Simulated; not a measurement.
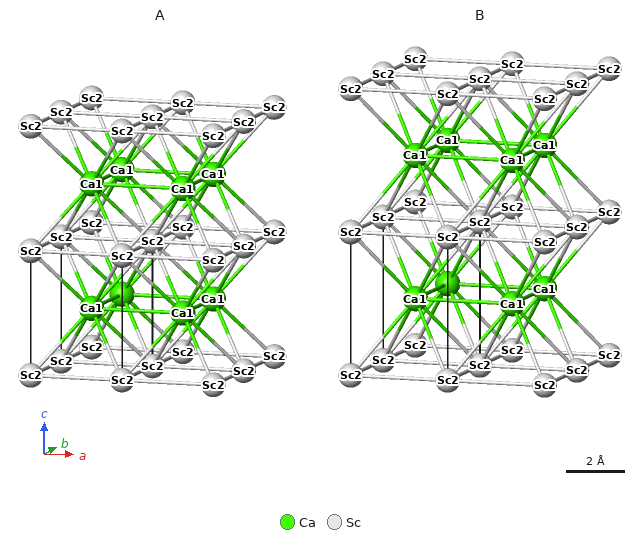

Two geometries of crystalline CaSc (built on the CuAu (L1_0)_123 type) (coarse preliminary run), drawn at one scale. One is the start of a relaxation, the other its converged end. Style: ball-and-stick. Shown: the cell of the calculation, repeated 2 × 2 × 2 with one cell outlined, slightly off an axis.

Level of theory: DFT PBE, scalar-relativistic, plane waves, PAW. (plane-wave cutoff 420 eV; k-point mesh 6 × 6 × 4; occupations gaussian; smearing width 0.1 eV; no spin polarisation; cell and atoms relaxed; force threshold 0.04 eV/Å; at most 70 steps)

Which geometry has the lower energy?

Structure B is the relaxed one. Case: CuAu (L1_0) type (P4/mmm, No. 123). Over 6 accepted moves (7 points after the start) the energy falls by 0.403 eV per cell of the calculation. All forces vanish by symmetry, so only the cell relaxes. The pressure goes from 10.61 to −0.26 GPa. The SCF was repeated once at an unchanged geometry on a basis and grid sized afresh for the cell, which shifted the energy by 2.9 meV per cell of the calculation at most. The atoms keep their places relative to the cell (all moves are under 0.005 Å). Cell: a = b 3.360 → 3.568 Å (+6.2 %), c 4.405 → 5.068 Å (+15.1 %). Volume +29.7 %. Some distances before and after: Ca1–Sc2 3.240 → 3.576 Å, Sc2–Sc2 3.360 → 3.568 Å, Ca1–Ca1 3.360 → 3.568 Å. The space group stays P4/mmm (No. 123). Cost: 13 s on 1 thread of Arm Neoverse V1 (shared host), peak memory 0.33 GiB.
